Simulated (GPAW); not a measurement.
# Core-hole calculation of the Y L₃ edge in YIn (Pm-3m), part 2 of 3

What does one-electron theory with a core hole give for the Y L₃ edge of YIn (Pm-3m)?

GPAW 26.7.0; X-ray absorption from dipole matrix elements to empty bands, plane-wave PAW LDA.

So far. Step 2 (Ground state of the crystal): The mesh shows no gap, so the system is treated as a metal and the core electron is put at the Fermi level (neutral cell). Step 3 (Spectrum without a core hole, Y atom 2): Main maxima below 30 eV (height): 4.2 eV (2.28), 15.0 eV (0.88), 20.4 eV (0.67) and 28.2 eV (0.64). At an L edge the dipole rule selects empty d (and weakly s) states on the absorber, and the strong line at the onset measures the empty part of its d band.

## 5. Spectrum with XCH, Y atom 2

The holes are 6.6 Å apart. In GPAW the data set carries the hole's charge, so charge=0 means a charged cell and charge=-1 a neutral one. The excited electron is kept in the cell, where it fills the lowest empty states and screens the hole. After the field has converged, empty bands are computed with the density fixed and the dipole matrix elements are summed.

xas.py

```python
import numpy as np
from ase import Atoms
from ase.parallel import parprint, paropen
from gpaw import GPAW, PW, FermiDirac, Mixer, MixerDif, setup_paths
from gpaw.test import gen
setup_paths.insert(0, '.')
gen('Y', name='fch2p', xcname='LDA', corehole=(2, 1, 1), write_xml=True)
from gpaw.mpi import world
world.barrier()

atoms = Atoms('In4Y4',
    cell=[[3.81, 3.81, 3.81],
     [-3.81, 3.81, -3.81],
     [-3.81, 3.81, 3.81]],
    scaled_positions=[[0, 0, 0],
     [0.5, 0.5, 0],
     [0, 0.5, 0.5],
     [0.5, 0, 0.5],
     [0.5, 0, 0],
     [0, 0.5, 0],
     [0.5, 0.5, 0.5],
     [0, 0, 0.5]],
    pbc=True)
atoms.calc = calc = GPAW(legacy_gpaw=True, mode=PW(430, force_complex_dtype=True), xc='LDA', setups={4: 'fch2p'},
    kpts={'size': (5, 5, 5), 'gamma': True}, occupations=FermiDirac(0.1),
    charge=-1, mixer=Mixer(0.1, 5, 50), maxiter=150,
    convergence={'density': 0.0001, 'eigenstates': 1e-6}, txt='scf.txt')
energy = atoms.get_potential_energy() + calc.get_reference_energy()
ef = calc.get_fermi_level()
out = dict(energy=energy, fermi=ef, forces=atoms.get_forces().tolist())
parprint(f'all-electron energy {energy:.4f} eV, Fermi level {ef:.4f} eV')
ev = np.array([[calc.get_eigenvalues(k, s) for k in range(len(calc.get_ibz_k_points()))] for s in range(calc.get_number_of_spins())])
out['homo'], out['lumo'], out['counts'] = ev[ev < ef].max(), ev[ev > ef].min(), sorted(set((ev < ef).sum((0, 2)).tolist()))
out['filled'] = (ev[:, 0] < ef).sum(1).tolist()

from ase.units import Ha
from gpaw.xas import dipole_matrix_elements
nb = int(calc.get_number_of_electrons() / 2) + 154
top, nb = nb, nb + 8 + nb // 12
nscf = calc.fixed_density(kpts={'size': (5, 5, 5), 'gamma': True}, nbands=nb,
    convergence={'bands': top, 'eigenstates': 5e-3}, maxiter=60, txt='nscf.txt')
cell = atoms.cell.array
ops = [cell.T @ U.T @ np.linalg.inv(cell.T) for U in nscf.wfs.kd.symmetry.op_scc]
E = np.arange(-6, 34, 0.1)
fwhm = np.interp(E, [4, 25], [1.5, 3.5])
Y, X, zero, highest = 0, 0, 1e9, 1e9
for spin in range(nscf.get_number_of_spins()):
    wfs = nscf.wfs
    mine = wfs.bd.get_slice()  # this rank's bands
    A = dipole_matrix_elements(wfs.setups[4])
    eps = np.zeros((wfs.kd.nibzkpts, nb))
    d = np.zeros((3, A.shape[1], wfs.kd.nibzkpts, nb), complex)
    for kpt in wfs.kpt_u:
        if kpt.s == spin and 4 in kpt.P_ani:
            eps[kpt.k, mine] = kpt.eps_n * Ha
            d[:, :, kpt.k, mine] = (kpt.weight * wfs.nspins / 2) ** 0.5 * np.inner(A, kpt.P_ani[4])
    world.sum(eps)
    world.sum(d)
    T = np.einsum('amkn,bmkn->abkn', d, d.conj()).real
    T = sum(np.einsum('ai,ijkn,bj->abkn', R, T, R) for R in ops) / len(ops)
    empty = eps > ef
    zero, highest = min(zero, eps[empty].min()), min(highest, eps[:, top - 1].min())
    lines = [(eps, T, empty)] if spin == 0 else lines + [(eps, T, empty)]
for eps, T, empty in lines:
    f = np.einsum('aakn->akn', T).reshape(3, -1)
    x = eps.ravel() - zero
    w = np.interp(x, E, fwhm) / 2.35482
    g = np.exp(-0.5 * ((E[:, None] - x) / w) ** 2) / (w * (2 * np.pi) ** 0.5)
    Y = Y + (f * empty.ravel()) @ g.T
    X = X + (f * ~empty.ravel()) @ g.T
out.update(E=E.round(2).tolist(), xas=Y.tolist(), xes=X.tolist(), zero=zero, valid=highest - zero, nk=len(eps), nb=nb)
for i in range(0, len(E), 10):
    parprint(f'{E[i]:7.2f}', *(f'{v:10.3e}' for v in Y[:, i]))
import json
with paropen('out.json', 'w') as f:
    json.dump(out, f)
```

Launch:

```bash
$ OMP_NUM_THREADS=1 mpirun -n 4 gpaw python xas.py
```

Numbers of over 12 decimals in the logs are rounded to 6 here.

Log:

```text
Input parameters:
  charge: -1
  convergence: {density: 0.0001,
                eigenstates: 1e-06}
  kpts: {gamma: True,
         size: (5, 5, 5)}
  maxiter: 150
  mixer: {backend: pulay,
          beta: 0.1,
          method: separate,
          nmaxold: 5,
          weight: 50}
  mode: {ecut: 430.0,
         force_complex_dtype: True,
         name: pw}
  occupations: {fixmagmom: False,
                name: fermi-dirac,
                width: 0.1}
  setups: {4: fch2p}

Initialize ...

[... PAW data sets ...]

Reference energy: -1005183.419213  # eV

Spin-paired calculation

[... convergence settings ...]
Symmetries present (total): 12
  [... symmetry matrices ...]

125 k-points: 5 x 5 x 5 Monkhorst-Pack grid
19 k-points in the irreducible part of the Brillouin zone
       k-points in crystal coordinates                weights
   0:     0.00000000    0.00000000    0.00000000          1/125
   1:     0.00000000    0.20000000    0.20000000          6/125
   2:     0.00000000    0.40000000   -0.20000000          6/125
   3:     0.00000000    0.40000000    0.20000000          6/125
   4:     0.00000000    0.40000000    0.40000000          6/125
   5:     0.20000000   -0.40000000    0.40000000          2/125
   6:     0.20000000    0.00000000    0.20000000          6/125
   7:     0.20000000    0.20000000    0.20000000          6/125
   8:     0.20000000    0.20000000    0.40000000         12/125
   9:     0.20000000    0.40000000   -0.20000000          6/125
          ...
  18:     0.40000000    0.40000000    0.40000000          6/125

Wave functions: Plane wave expansion
  Cutoff energy: 430.000 eV
  Number of coefficients (min, max): 4417, 4499
  Pulay-stress correction: 0.000000 eV/Ang^3 (de/decut=0.000000)
  Using FFTW library
  Wavefunction extrapolation:
    Improved wavefunction reuse through dual PAW basis

Occupation numbers: Fermi-Dirac:
  width: 0.1000  # eV

Eigensolver
   Davidson(niter=2)

Densities:
  Coarse grid: 32*32*32 grid
  Fine grid: 64*64*64 grid
  Total Charge: 0.000000

Density mixing:
  Method: separate
  Backend: pulay
  Linear mixing parameter: 0.1
  old densities: 5
  Width of damping distribution: 1.1
  Damping of long wavelength oscillations: 50

[... Hamiltonian set-up ...]
Number of atoms: 8
Number of atomic orbitals: 88
Number of bands in calculation: 63
Number of valence electrons: 97
Bands to converge: occupied

... initialized

Initializing position-dependent things.

Density initialized from atomic densities
Creating initial wave functions:
  63 bands from LCAO basis set

                   In
               Y

             Y        Y

          In       In

                 In
             Y

Atomic positions and initial magnetic moments

Positions:
   0 In     0.000000    0.000000    0.000000    ( 0.0000,  0.0000,  0.0000)
   1 In     0.000000    3.810000    0.000000    ( 0.0000,  0.0000,  0.0000)
   2 In    -3.810000    3.810000    0.000000    ( 0.0000,  0.0000,  0.0000)
   3 In     0.000000    3.810000    3.810000    ( 0.0000,  0.0000,  0.0000)
   4 Y      1.905000    1.905000    1.905000    ( 0.0000,  0.0000,  0.0000)
   5 Y     -1.905000    1.905000   -1.905000    ( 0.0000,  0.0000,  0.0000)
   6 Y     -1.905000    5.715000    1.905000    ( 0.0000,  0.0000,  0.0000)
   7 Y     -1.905000    1.905000    1.905000    ( 0.0000,  0.0000,  0.0000)

Unit cell:
           periodic     x           y           z      points  spacing
  1. axis:    yes    3.810000    3.810000    3.810000    32     0.1684
  2. axis:    yes   -3.810000    3.810000   -3.810000    32     0.1684
  3. axis:    yes   -3.810000    3.810000    3.810000    32     0.1684

  Lengths:   6.599114   6.599114   6.599114
  Angles:   70.528779  70.528779 109.471221

Effective grid spacing dv^(1/3) = 0.1890

iter:   1   -57.668189
iter:   2   -49.470997   -0.98  -1.03
iter:   3   -49.112806   -2.21  -1.43
iter:   4   -48.488868   -1.46  -1.48
iter:   5   -48.484793   -2.51  -1.79
iter:   6   -48.570101   -2.84  -1.84
iter:   7   -48.451847   -2.51  -1.82
iter:   8   -48.453414   -3.85  -2.55
iter:   9   -48.451043c  -3.04  -2.54
iter:  10   -48.453325c  -3.45  -2.96
iter:  11   -48.449445c  -4.15  -2.86
iter:  12   -48.449759c  -5.60  -3.16
iter:  13   -48.449316c  -4.47  -3.08
iter:  14   -48.449043c  -4.62  -3.18
iter:  15   -48.449061c  -5.38  -3.67
iter:  16   -48.449058c  -6.54c -3.90
iter:  17   -48.449092c  -5.44  -3.98
iter:  18   -48.449087c  -6.97c -4.07c

Converged after 18 iterations.

Dipole moment: (0.000000, -0.000000, -0.000000) |e|*Ang

Energy contributions relative to reference atoms: (reference = -1005183.419213)

Kinetic:        +14.693992
Potential:      -14.021457
External:        +0.000000
XC:             -49.406342
Entropy (-ST):   -0.231975
Local:           +0.400707
SIC:             +0.000000
--------------------------
Free energy:    -48.565075
Extrapolated:   -48.449087

Showing only first 2 kpts
 Kpt  Band  Eigenvalues  Occupancy
  0    46      6.36173    1.99807
  0    47      6.36173    1.99807
  0    48      6.54290    1.98827
  0    49      6.67744    1.95571

  1    46      6.42141    1.99651
  1    47      6.50539    1.99193
  1    48      7.00957    1.22912
[...]
Fermi level: 7.05622

No gap
No difference between direct/indirect transitions

Forces in eV/Ang:
  0 In   -0.00000   -0.00000    0.00000
  1 In   -0.00000    0.00000   -0.00000
  2 In    0.00000   -0.00000    0.00000
  3 In    0.00000   -0.00000    0.00000
  4 Y    -0.00000    0.00000    0.00000
  5 Y     0.00000    0.00000    0.00000
  6 Y     0.00000    0.00000    0.00000
  7 Y     0.00000    0.00000   -0.00000
Scalar-relativistic atomic LDA calculation for Y (Yttrium, Z=39)
Core hole in 2p state (2p occupation: 5.0)
750 radial gridpoints.
|------------------------------------------------|
|------------------------------------------------|
[... the atom generator's iteration count ...]

Energy contributions:
-------------------------
Kinetic:    +3390.169410
XC:          -101.586326
Potential:  -6591.707672
-------------------------
Total:      -3303.124588

state      eigenvalue         ekin         rmax
-----------------------------------------------
1s^2.0 :  -624.020649   785.933785        0.025
2s^2.0 :   -88.104979   159.718374        0.140
2p^5.0 :   -79.278025   154.656858        0.112
3s^2.0 :   -14.821145    41.563665        0.416
3p^6.0 :   -11.851076    38.628153        0.408
3d^10.0:    -6.902769    34.281661        0.347
4s^2.0 :    -2.317952     8.978980        1.088
4p^6.0 :    -1.537864     7.230238        1.182
4d^1.0 :    -0.465087     3.600285        1.531
5s^2.0 :    -0.408502     1.464135        2.930
5p^0.0 :    -0.262947     1.007025        3.543
-----------------------------------------------
(units: Bohr and Hartree)

Generating PAW setup
Kinetic energy of the core from tauc = 3378.447297
Cutoffs:
rc(s)=2.510
rc(p)=2.490
rc(d)=2.430
rc(vbar)=2.450
rc(comp)=2.410
rc(nct)=2.510

Kinetic energy of the core states: 3322.301470
Charge: 1.0
Core electrons: 27.0
Valence electrons: 11.0
Pseudo-core charge: 0.001449
Shape function alpha=1.722
Pseudo-electron charge 6.524097
state    eigenvalue         norm
--------------------------------
4s(2) :    -2.317952     0.579399
5s(2) :    -0.408502     0.963008
4p(6) :    -1.537864     0.451215
5p(0) :    -0.262947     0.957472
4d(1) :    -0.465087     0.730544
*d    :     0.534913
--------------------------------

Diagonalizing with gridspacing h=0.050

state   all-electron     PAW
-------------------------------
4s:      -2.317952    -2.318410
4p:      -1.537864    -1.538528
4d:      -0.465087    -0.465594
*f:                   -0.036509
-------------------------------
all-electron energy -1005231.8683 eV, Fermi level 7.0562 eV
[...]
31.00  9.367e-06  9.367e-06  9.367e-06
  32.00  8.964e-06  8.964e-06  8.964e-06
  33.00  9.520e-06  9.520e-06  9.520e-06
```

It took 65 s on 4 MPI ranks of AMD EPYC 9R14 (Zen 4), shared host; peak memory 0.46 GiB; 4.3 min of CPU time.

The Y L₃ spectrum, Y atom 2, excited-electron core hole (neutral cell) (energy from the lowest empty level; intensity scaled to a mean of 1 over the first 20 eV):

| E (eV) | intensity |
| --- | --- |
| -2.0 | 0.00 |
| -0.5 | 0.94 |
| 1.0 | 3.20 |
| 2.5 | 1.75 |
| 4.0 | 1.87 |
| 5.5 | 1.09 |
| 7.0 | 0.68 |
| 8.5 | 0.50 |
| 10.0 | 0.35 |
| 11.5 | 0.40 |
| 13.0 | 0.57 |
| 14.5 | 0.80 |
| 16.0 | 0.68 |
| 17.5 | 0.55 |
| 19.0 | 0.58 |
| 20.5 | 0.61 |
| 22.0 | 0.59 |
| 23.5 | 0.53 |
| 25.0 | 0.51 |
| 26.5 | 0.57 |
| 28.0 | 0.59 |
| 29.5 | 0.53 |
| 31.0 | 0.45 |

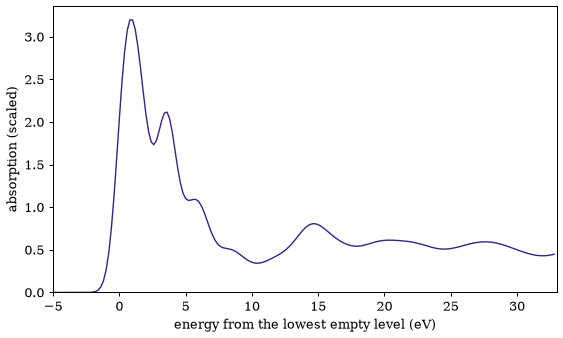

The Y L₃ edge, Y atom 2, excited-electron core hole (neutral cell): main maxima at 0.8, 3.6 and 14.6 eV.

Main maxima below 30 eV (height): 0.8 eV (3.20), 3.6 eV (2.12), 14.6 eV (0.81), 20.4 eV (0.61) and 27.6 eV (0.59). 

## 6. Spectrum with FCH, Y atom 2

The holes are 6.6 Å apart. In GPAW the data set carries the hole's charge, so charge=0 means a charged cell and charge=-1 a neutral one. The excited electron is left out and a uniform background balances the charge. After the field has converged, empty bands are computed with the density fixed and the dipole matrix elements are summed.

Changed against the first core-hole run: core hole to FCH.

Changes to xas.py since step 5:

```diff
@@ -25,3 +25,3 @@
     kpts={'size': (5, 5, 5), 'gamma': True}, occupations=FermiDirac(0.1),
-    charge=-1, mixer=Mixer(0.1, 5, 50), maxiter=150,
+    charge=0, mixer=Mixer(0.1, 5, 50), maxiter=150,
     convergence={'density': 0.0001, 'eigenstates': 1e-6}, txt='scf.txt')
```

Log:

```text
Input parameters:
  convergence: {density: 0.0001,
                eigenstates: 1e-06}
  kpts: {gamma: True,
         size: (5, 5, 5)}
  maxiter: 150
  mixer: {backend: pulay,
          beta: 0.1,
          method: separate,
          nmaxold: 5,
          weight: 50}
  mode: {ecut: 430.0,
         force_complex_dtype: True,
         name: pw}
  occupations: {fixmagmom: False,
                name: fermi-dirac,
[...]
*d    :     0.534913
--------------------------------

Diagonalizing with gridspacing h=0.050

state   all-electron     PAW
-------------------------------
4s:      -2.317952    -2.318410
4p:      -1.537864    -1.538528
4d:      -0.465087    -0.465594
*f:                   -0.036509
-------------------------------
all-electron energy -1005238.8809 eV, Fermi level 6.8873 eV
[...]
32.00  8.945e-06  8.945e-06  8.945e-06
  33.00  9.264e-06  9.264e-06  9.264e-06
[key lines of the parts left out:]
Converged after 16 iterations.
Dipole moment: (0.000000, -0.000000, -0.000000) |e|*Ang
Free energy:    -55.545029
Fermi level: 6.88731
```

Elapsed: 62 s, on 4 MPI ranks; peak memory 0.45 GiB; 4.1 min of CPU time.

| E (eV) | first run | this run |
| --- | --- | --- |
| -2.0 | 0.00 | 0.00 |
| -1.0 | 0.26 | 0.16 |
| 0.0 | 2.04 | 1.74 |
| 1.0 | 3.20 | 3.33 |
| 2.0 | 2.10 | 2.28 |
| 3.0 | 1.90 | 1.75 |
| 4.0 | 1.87 | 1.93 |
| 5.0 | 1.10 | 1.10 |
| 6.0 | 1.06 | 1.05 |
| 7.0 | 0.68 | 0.75 |
| 8.0 | 0.52 | 0.51 |
| 9.0 | 0.46 | 0.47 |
| 10.0 | 0.35 | 0.36 |
| 11.0 | 0.36 | 0.34 |
| 12.0 | 0.44 | 0.41 |
| 13.0 | 0.57 | 0.52 |
| 14.0 | 0.76 | 0.70 |
| 15.0 | 0.80 | 0.79 |
| 16.0 | 0.68 | 0.70 |
| 17.0 | 0.58 | 0.59 |
| 18.0 | 0.54 | 0.54 |
| 19.0 | 0.58 | 0.56 |
| 20.0 | 0.61 | 0.60 |
| 21.0 | 0.61 | 0.60 |
| 22.0 | 0.59 | 0.59 |
| 23.0 | 0.56 | 0.56 |
| 24.0 | 0.52 | 0.52 |
| 25.0 | 0.51 | 0.50 |
| 26.0 | 0.55 | 0.54 |
| 27.0 | 0.59 | 0.57 |
| 28.0 | 0.59 | 0.59 |
| 29.0 | 0.56 | 0.56 |
| 30.0 | 0.50 | 0.51 |
| 31.0 | 0.45 | 0.45 |
| 32.0 | 0.43 | 0.43 |

The scaled spectrum changes by 7 % r.m.s. The highest intensity below 24 eV goes from 0.8 eV (3.20) to 1.0 eV (3.33).

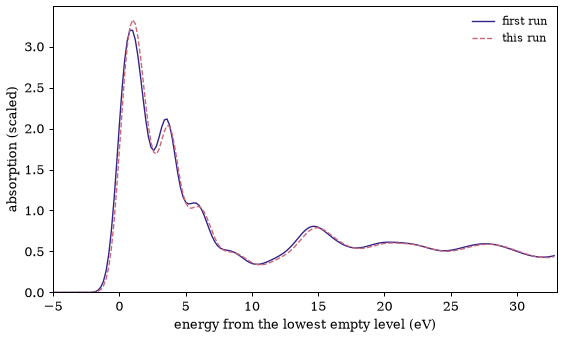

The effect of the change (core hole to FCH).

The photon energy of the zero moves by -0.11 eV.

## 7. Spectrum with HCH, Y atom 2

The holes are 6.6 Å apart. The data set carries half a charge, which charge=0 leaves uncompensated but for the background. Half a hole is Slater's transition state, a compromise that weakens the attraction. After the field has converged, empty bands are computed with the density fixed and the dipole matrix elements are summed.

Changed against the first core-hole run: core hole from full to half.

Changes to xas.py since step 6:

```diff
@@ -6,3 +6,3 @@
 setup_paths.insert(0, '.')
-gen('Y', name='fch2p', xcname='LDA', corehole=(2, 1, 1), write_xml=True)
+gen('Y', name='hch2p', xcname='LDA', corehole=(2, 1, 0.5), write_xml=True)
 from gpaw.mpi import world
@@ -23,3 +23,3 @@
     pbc=True)
-atoms.calc = calc = GPAW(legacy_gpaw=True, mode=PW(430, force_complex_dtype=True), xc='LDA', setups={4: 'fch2p'},
+atoms.calc = calc = GPAW(legacy_gpaw=True, mode=PW(430, force_complex_dtype=True), xc='LDA', setups={4: 'hch2p'},
     kpts={'size': (5, 5, 5), 'gamma': True}, occupations=FermiDirac(0.1),
```

Log:

```text
Input parameters:
  convergence: {density: 0.0001,
                eigenstates: 1e-06}
  kpts: {gamma: True,
         size: (5, 5, 5)}
  maxiter: 150
  mixer: {backend: pulay,
          beta: 0.1,
          method: separate,
          nmaxold: 5,
          weight: 50}
  mode: {ecut: 430.0,
         force_complex_dtype: True,
         name: pw}
  occupations: {fixmagmom: False,
                name: fermi-dirac,
[...]
*d    :     0.736060
--------------------------------

Diagonalizing with gridspacing h=0.050

state   all-electron     PAW
-------------------------------
4s:      -2.026206    -2.026665
4p:      -1.267900    -1.268573
4d:      -0.263940    -0.264377
*f:                    0.016647
-------------------------------
all-electron energy -1006294.3718 eV, Fermi level 7.0309 eV
[...]
32.00  9.467e-06  9.467e-06  9.467e-06
  33.00  9.723e-06  9.723e-06  9.723e-06
[key lines of the parts left out:]
Converged after 13 iterations.
Dipole moment: (0.000000, -0.000000, -0.000000) |e|*Ang
Free energy:    -45.860285
Fermi level: 7.03092
```

Elapsed: 60 s, on 4 MPI ranks; peak memory 0.46 GiB.

| E (eV) | first run | this run |
| --- | --- | --- |
| -2.0 | 0.00 | 0.00 |
| -1.0 | 0.26 | 0.10 |
| 0.0 | 2.04 | 1.13 |
| 1.0 | 3.20 | 2.38 |
| 2.0 | 2.10 | 2.30 |
| 3.0 | 1.90 | 1.79 |
| 4.0 | 1.87 | 2.19 |
| 5.0 | 1.10 | 1.35 |
| 6.0 | 1.06 | 1.16 |
| 7.0 | 0.68 | 0.93 |
| 8.0 | 0.52 | 0.63 |
| 9.0 | 0.46 | 0.52 |
| 10.0 | 0.35 | 0.39 |
| 11.0 | 0.36 | 0.36 |
| 12.0 | 0.44 | 0.42 |
| 13.0 | 0.57 | 0.53 |
| 14.0 | 0.76 | 0.72 |
| 15.0 | 0.80 | 0.82 |
| 16.0 | 0.68 | 0.73 |
| 17.0 | 0.58 | 0.61 |
| 18.0 | 0.54 | 0.55 |
| 19.0 | 0.58 | 0.58 |
| 20.0 | 0.61 | 0.62 |
| 21.0 | 0.61 | 0.62 |
| 22.0 | 0.59 | 0.61 |
| 23.0 | 0.56 | 0.58 |
| 24.0 | 0.52 | 0.54 |
| 25.0 | 0.51 | 0.52 |
| 26.0 | 0.55 | 0.55 |
| 27.0 | 0.59 | 0.59 |
| 28.0 | 0.59 | 0.60 |
| 29.0 | 0.56 | 0.58 |
| 30.0 | 0.50 | 0.53 |
| 31.0 | 0.45 | 0.47 |
| 32.0 | 0.43 | 0.44 |

The scaled spectrum changes by 22 % r.m.s. A shift of +0.4 eV leaves 13 %. The highest intensity below 24 eV goes from 0.8 eV (3.20) to 1.4 eV (2.48).

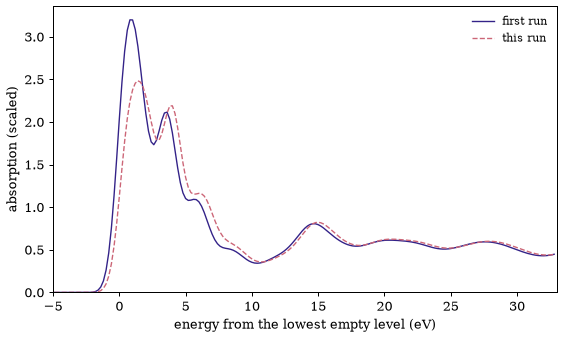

The effect of the change (core hole from full to half).

## 8. Reference energy of the cell

The cell and mesh change for the next run, so it gets a reference energy of its own.

scf.py

```python
import numpy as np
from ase import Atoms
from ase.parallel import parprint, paropen
from gpaw import GPAW, PW, FermiDirac, Mixer, MixerDif, setup_paths
from gpaw.test import gen
setup_paths.insert(0, '.')
gen('Y', name='nch2p', xcname='LDA', corehole=(2, 1, 0), write_xml=True)
from gpaw.mpi import world
world.barrier()

atoms = Atoms('InY',
    cell=[[3.81, 0, 0],
     [0, 3.81, 0],
     [0, 0, 3.81]],
    scaled_positions=[[0, 0, 0],
     [0.5, 0.5, 0.5]],
    pbc=True)
atoms.calc = calc = GPAW(legacy_gpaw=True, mode=PW(430, force_complex_dtype=True), xc='LDA', setups={1: 'nch2p'},
    kpts={'size': (7, 7, 7), 'gamma': True}, occupations=FermiDirac(0.1),
    charge=0, mixer=Mixer(0.1, 5, 50), maxiter=150,
    convergence={'density': 0.0001, 'eigenstates': 1e-6}, txt='scf.txt')
energy = atoms.get_potential_energy() + calc.get_reference_energy()
ef = calc.get_fermi_level()
out = dict(energy=energy, fermi=ef, forces=atoms.get_forces().tolist())
parprint(f'all-electron energy {energy:.4f} eV, Fermi level {ef:.4f} eV')
ev = np.array([[calc.get_eigenvalues(k, s) for k in range(len(calc.get_ibz_k_points()))] for s in range(calc.get_number_of_spins())])
out['homo'], out['lumo'], out['counts'] = ev[ev < ef].max(), ev[ev > ef].min(), sorted(set((ev < ef).sum((0, 2)).tolist()))
out['filled'] = (ev[:, 0] < ef).sum(1).tolist()
import json
with paropen('out.json', 'w') as f:
    json.dump(out, f)
```

Launch:

```bash
$ OMP_NUM_THREADS=1 mpirun -n 4 gpaw python scf.py
```

Log:

```text
Input parameters:
  convergence: {density: 0.0001,
                eigenstates: 1e-06}
  kpts: {gamma: True,
         size: (7, 7, 7)}
  maxiter: 150
  mixer: {backend: pulay,
          beta: 0.1,
          method: separate,
          nmaxold: 5,
          weight: 50}
  mode: {ecut: 430.0,
         force_complex_dtype: True,
         name: pw}
  occupations: {fixmagmom: False,
                name: fermi-dirac,
[...]
5s(2) :    -0.155371     0.971849
4p(6) :    -1.027192     0.548140
5p(0) :    -0.054980     0.976393
4d(1) :    -0.097195     0.865310
*d    :     0.902805
--------------------------------

Diagonalizing with gridspacing h=0.050

state   all-electron     PAW
-------------------------------
4s:      -1.763072    -1.763529
4p:      -1.027192    -1.027856
4d:      -0.097195    -0.097523
*f:                    0.059866
-------------------------------
all-electron energy -251831.8302 eV, Fermi level 7.1518 eV
[key lines of the parts left out:]
Converged after 11 iterations.
Dipole moment: (-0.000000, -0.000000, 0.000000) |e|*Ang
Free energy:     -9.674065
Fermi level: 7.15178
```

Wall time 4.8 s (4 MPI ranks); peak memory 0.18 GiB; 18 s of CPU time.

(Continued in part 3 of 3.)

[Banner, clock and machine lines of the logs are left out without a mark of their own.]

[Logs are printed without paths, hosts, clocks, repeated set-up lines and the standing remarks that a program may print on its own settings, such as how far it seeks lower states.]

[Hosts, paths, dates, database ids (printed as entryN), source tags and the programs' standing remarks are cut or masked in the printed files.]

[Lists of maxima count a maximum above −3 eV only where it reaches 4 % of the highest in the window and stands out from its surroundings by 2 % of it (1.5 % where it reaches 55 %); shoulders and weaker maxima are passed over, and of the rest the first, up to two pre-edge ones and the few strongest are named.]
